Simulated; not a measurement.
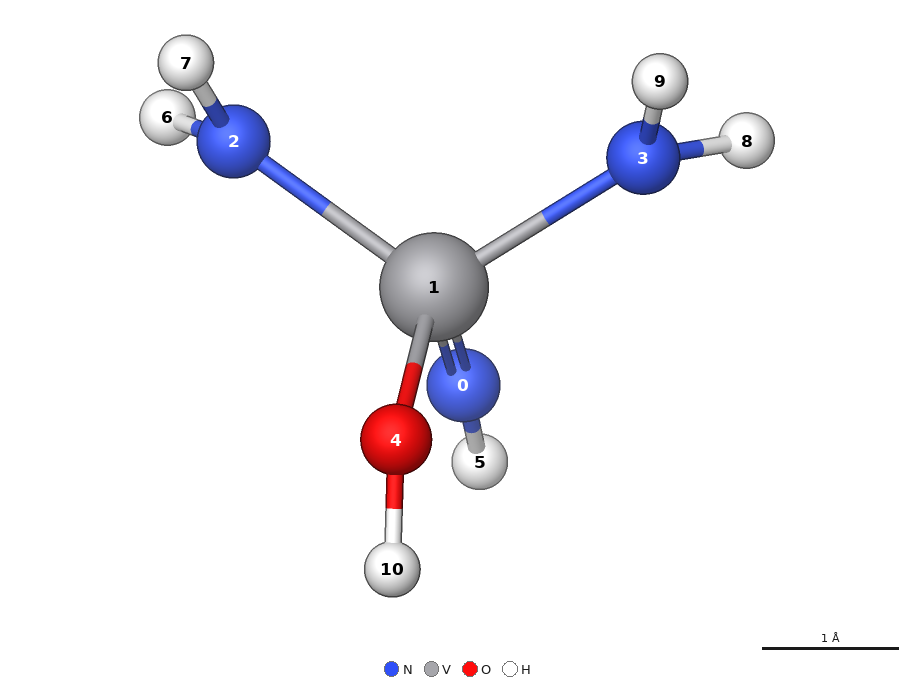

The picture shows the input geometry. Atoms are numbered from 0, in the order of the input.

The calculation was set up as follows.

```yaml
crystal:
  periodic: [false, false, false]
  atoms:
    - {symbol: N, position_ang: [-1.560813, 0.388487, 0.383502]}
    - {symbol: V, position_ang: [-0.104096, 0.018374, -0.187000]}
    - {symbol: N, position_ang: [0.285568, -1.641965, 0.498736]}
    - {symbol: N, position_ang: [1.017766, 1.333958, 0.437023]}
    - {symbol: O, position_ang: [-0.010684, -0.041594, -1.966243]}
    - {symbol: H, position_ang: [-2.513327, 0.626839, 0.621265]}
    - {symbol: H, position_ang: [-0.256576, -2.146977, 1.179551]}
    - {symbol: H, position_ang: [1.159221, -2.109878, 0.299903]}
    - {symbol: H, position_ang: [0.778270, 2.059166, 1.092143]}
    - {symbol: H, position_ang: [2.007101, 1.333982, 0.229717]}
    - {symbol: H, position_ang: [-0.737132, 0.122708, -2.567997]}
basis:
  gaussian: {orbitals: def2-SVP}
hamiltonian: {xc: {name: BLYP}, dispersion: d4}
md: {timestep: 0.5 fs, n_steps: 30, ensemble: nve, temperature: 1500, initial_velocities: maxwell_boltzmann, seed: 52}
```

Command:

```sh
dft run in.yaml --threads 4 --pin off --events-out ev --progress --plain --max-ram 10444MiB
```

What the program printed (its end):

```
mean field -32295.80565908 eV, -1186.8489670877 hartree, gradient 2.5e-5 eV, S^2 0.000000; 0 other end points of the search recorded, 0 dependent functions left out
the calculation of the forces begins
reference -32295.80609627 eV, -1186.8489831542 hartree; 29, 29 occupied and 88, 88 virtual orbitals, 1389 factors
1389 factors; their error is unknown
mean field -32295.80565908 eV, -1186.8489670877 hartree, gradient 2.5e-5 eV, S^2 0.000000; 1 other end points of the search recorded, 0 dependent functions left out
the calculation of the forces begins
reference -32295.80609627 eV, -1186.8489831542 hartree; 29, 29 occupied and 88, 88 virtual orbitals, 1389 factors
md step    30: t =    15.00 fs  T =   878.3 K  F+E_penalty+E_count = -32296.29690184 eV  E_kin = 1.021790 eV  conserved = -32295.27511159 eV  (25 SCF iters, 3 dispersion substeps)
Total energy: -32296.29733903 eV, -1186.8670359929 hartree
Atom 0 at    -1.630584     0.314024     0.486409 Å, force     0.563906    -0.013706     0.335439 eV/Å
Atom 1 at    -0.123727     0.065051    -0.211946 Å, force    -3.466042    -2.307077    -0.937026 eV/Å
Atom 2 at     0.252044    -1.641956     0.500597 Å, force     0.578164    -0.138322     1.524994 eV/Å
Atom 3 at     1.043847     1.248559     0.325228 Å, force     2.884678     2.116220     3.212532 eV/Å
Atom 4 at     0.065464     0.003599    -1.946157 Å, force     0.883078     0.082774     0.643409 eV/Å
Atom 5 at    -2.542982     0.192464     0.996097 Å, force     0.718530     0.214666    -0.659611 eV/Å
Atom 6 at    -0.219369    -1.686352     1.435752 Å, force     0.131037    -0.286841    -0.680380 eV/Å
Atom 7 at     1.232646    -1.959605     0.713368 Å, force    -0.605550     0.257653    -0.577054 eV/Å
Atom 8 at     0.931988     1.510360     1.344171 Å, force    -0.105660     0.217680    -0.975254 eV/Å
Atom 9 at     2.085762     1.113492     0.245661 Å, force    -0.838658     0.074023    -0.512125 eV/Å
Atom 10 at    -0.194056    -0.139463    -2.840911 Å, force    -0.743482    -0.217070    -1.374923 eV/Å
Dipole moment:     0.249032    -0.059742     0.251609 e Å
```

Self-consistency was reached.

Run time: the calculation behind this (11 atoms in its input) took 2 min on 4 threads of Intel Xeon at 2.5 GHz. The host was shared, so the time is rough. The program was a development build.
